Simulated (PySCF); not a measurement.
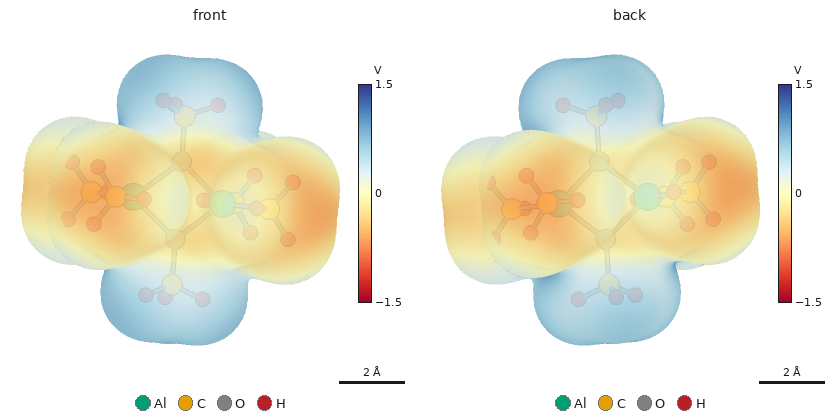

C$_{6}$H$_{18}$Al$_{2}$O$_{2}$. The molecular electrostatic potential painted on the density surface at 0.001 e/bohr³, seen from the front and from behind; red is negative and blue positive.

Geometry: PBE0-D3(BJ)/def2-SVP.

The calculation used PBE0/pcSseg-1 Al:pcSseg-2, SCF density, gas phase, non-relativistic (PySCF 2.14.0).

```yaml
atoms:
  - { symbol: Al, position_ang: [-0.4155, -0.7000, -1.1789] }
  - { symbol: C, position_ang: [-1.6261, 0.3026, -2.3504] }
  - { symbol: C, position_ang: [0.1833, -2.5172, -1.6023] }
  - { symbol: O, position_ang: [-0.9096, -0.5112, 0.6149] }
  - { symbol: C, position_ang: [-2.0806, -0.9209, 1.2733] }
  - { symbol: Al, position_ang: [0.4306, 0.6576, 1.1918] }
  - { symbol: C, position_ang: [-0.2787, 2.4681, 1.4454] }
  - { symbol: C, position_ang: [1.6441, -0.1792, 2.4837] }
  - { symbol: O, position_ang: [0.9932, 0.3659, -0.5667] }
  - { symbol: C, position_ang: [2.1239, 0.8530, -1.2420] }
  - { symbol: H, position_ang: [-2.5837, -0.2236, -2.5069] }
  - { symbol: H, position_ang: [-1.1942, 0.4598, -3.3540] }
  - { symbol: H, position_ang: [-1.8633, 1.2979, -1.9385] }
  - { symbol: H, position_ang: [-0.6651, -3.2155, -1.7067] }
  - { symbol: H, position_ang: [0.8488, -2.9241, -0.8229] }
  - { symbol: H, position_ang: [0.7335, -2.5586, -2.5583] }
  - { symbol: H, position_ang: [-2.9005, -0.2002, 1.1146] }
  - { symbol: H, position_ang: [-1.8997, -1.0122, 2.3562] }
  - { symbol: H, position_ang: [-2.4048, -1.9067, 0.9030] }
  - { symbol: H, position_ang: [-0.8686, 2.5537, 2.3745] }
  - { symbol: H, position_ang: [0.5237, 3.2222, 1.5194] }
  - { symbol: H, position_ang: [-0.9357, 2.7713, 0.6130] }
  - { symbol: H, position_ang: [1.9274, -1.2009, 2.1808] }
  - { symbol: H, position_ang: [1.1922, -0.2494, 3.4883] }
  - { symbol: H, position_ang: [2.5774, 0.3971, 2.6073] }
  - { symbol: H, position_ang: [1.9428, 1.8657, -1.6395] }
  - { symbol: H, position_ang: [2.9906, 0.8921, -0.5625] }
  - { symbol: H, position_ang: [2.3848, 0.1896, -2.0819] }
```

**Where is the surface potential most negative and most positive?**

The most negative region (about −0.6 V) lies over C2, C3, C7 and C8, the most positive (about +1.0 V) over Al1 and Al6.

The PBE0/pcSseg-1 Al:pcSseg-2 NMR shielding run behind this (28 atoms in its input) took 57 s of wall time on 2 threads of Intel Xeon 6975P-C, with a peak memory of 2.3 GiB. The host was shared with other jobs.
